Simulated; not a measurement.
# The band structure of RuSe₂

A single layer of RuSe₂ with a hexagonal cell, 2.8 Å from its lowest to its highest nuclei; a = 3.488 Å in the plane. The bands below were computed with LDA (a plane-wave cutoff of 420 eV and 12 × 12 × 1 k-points). Dots are the computed points. Zero is the Fermi level.

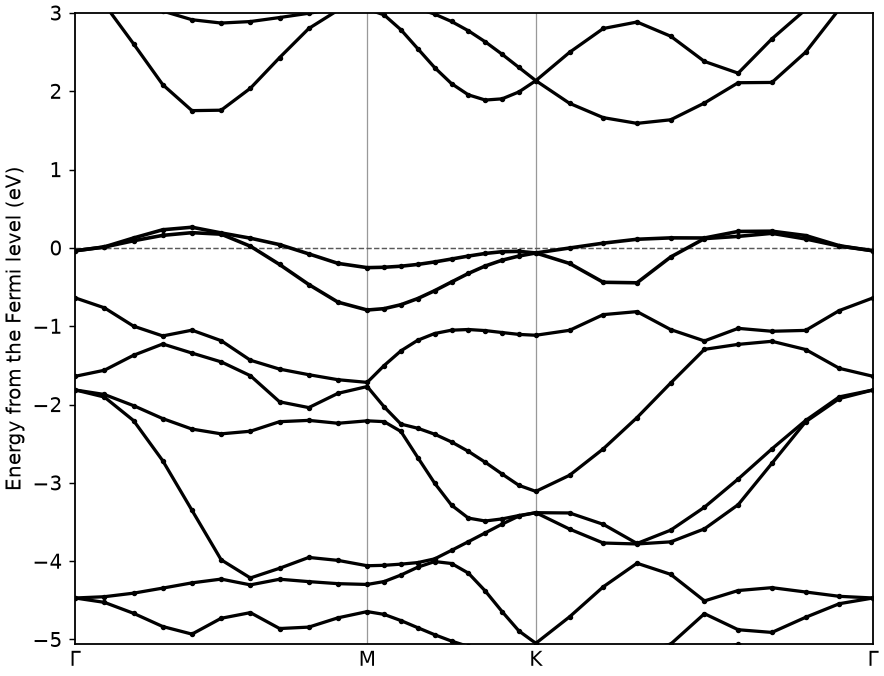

There is no gap: two bands pass through the Fermi level on the path. The lowest of them runs from −0.79 eV at M to 0.19 eV between Γ and M (about 40 % of the way from Γ). Another, higher up, runs from −0.25 eV at M to 0.26 eV between Γ and M (about 40 % of the way from Γ). The run leaves out spin–orbit coupling, which splits some of these bands by up to a few tenths of an eV.

Run time: 11 s on 4 threads of Arm Neoverse V1, shared host (SCF and bands, LDA, RuSe2, 3 atoms, k-mesh 12×12×1, cutoff 420 eV).
